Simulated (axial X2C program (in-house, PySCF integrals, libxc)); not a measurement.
**Relativistic diatomic calculation for OsSi⁻**

OsSi⁻, single determinant with Ω = 5/2. Computed at this level: LDA, two-component X2C with atomic mean-field Coulomb and Gaunt terms, Os dyall-acv3z, Si dyall-av3z (cores contracted) (axial X2C program (in-house, PySCF integrals, libxc)).

### The input
```
{"zs": [76, 14], "q": -1, "bas": ["dyall-acv3z", "dyall-av3z"], "levels": ["PBE0", "HF", "LDA"], "cc": true, "r0": 2.45, "thr": -2.0, "nmax": 90, "npts": 10, "nst": 2, "ntry": 6}
```

The line is the task of a batch: nuclear charges, charge, bases, the levels to run, a first guess of the distance and further settings. This report covers LDA with spin-orbit coupling. The log is that of the reference distance 2.128 Å.

Hardware: 1 thread of Arm Neoverse V2, 24 GiB of memory available, shared host.

The run was one of a batch that the task file lists, launched with:
```bash
python <driver script> task.json out
```

### Log
```
two-component X2C + atomic mean field  LDA
basis functions 249  fitting functions 1268  grid points 5079
iter        total energy     max residual
   1     -17533.875347803     1.58e+00
   2     -17533.896936093     2.13e-02
   3     -17533.868286082     3.40e-02
   4     -17533.791846441     5.61e-02
   5     -17533.900103262     3.45e-03
   6     -17533.900282259     2.88e-03
   7     -17533.900580894     7.82e-04
   8     -17533.900617551     2.61e-04
   9     -17533.900627328     5.05e-05
  10     -17533.900627531     7.27e-05
  11     -17533.900627710     5.22e-06
  12     -17533.900627711     2.03e-06
converged
one-electron -24598.73299566  Coulomb 7169.51602899  exact exchange 0.00000000  xc functional -353.83642475  nuclear repulsion 264.58860546  atomic mean-field constant -15.43584175
```

### The points of the curve

```csv
R (Å),E (hartree),"dipole (D; origin at the first atom, positive when the second is positive)",highest filled (eV),lowest empty (eV)
2.000,−17533.894994,−3.59,0.93,1.62
2.064,−17533.900162,−3.76,0.92,1.61
2.128,−17533.900628,−3.93,0.90,1.59
2.203,−17533.896797,−4.12,0.88,1.55
2.277,−17533.889566,−4.31,0.86,1.47
```

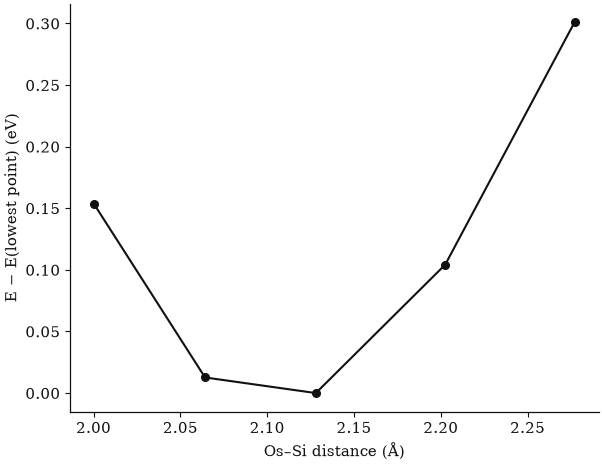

Energy at 5 bond lengths, for one set of occupations held fixed; the line joins the points. A polynomial of degree 3 through 5 points gives rₑ = 2.103 Å, ωₑ = 540.2 cm⁻¹ and Bₑ = 0.1561 cm⁻¹. The minimum lies 5.98 eV below Os + Si⁻, each computed as one determinant at the same level.

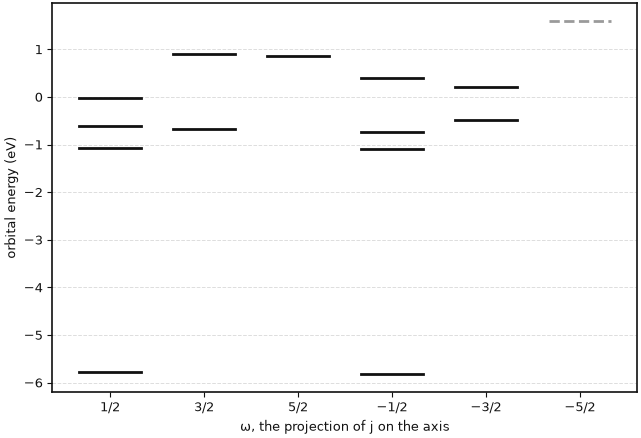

Orbital energies near the frontier at 2.13 Å, filled (solid) and empty (dashed). The highest filled spinor (3/2; 90 % Os d, 5 % Si p) lies at 0.90 eV, the lowest empty one (−5/2; 95 % Os d, 3 % Si d) at 1.59 eV. A filled level above zero is held only by the finite basis .

### Summary

| quantity | value |
| --- | --- |
| outcome | converged; a filled level lies above zero |
| bond length rₑ | 2.103 Å |
| ωₑ | 540.2 cm⁻¹ |
| energy at the minimum | −17533.90092 hartree |
| depth below the fragments | 5.98 eV |
| wall time | 2.6 s |

### Notes

The highest filled level (LDA, up to 0.93 eV) lies above zero. That is common for anions, where the functional's self-interaction leaves the outer electrons unbound; only the finite basis holds them, so such levels depend on it. Limits: 5 of the 10 points asked for were kept.
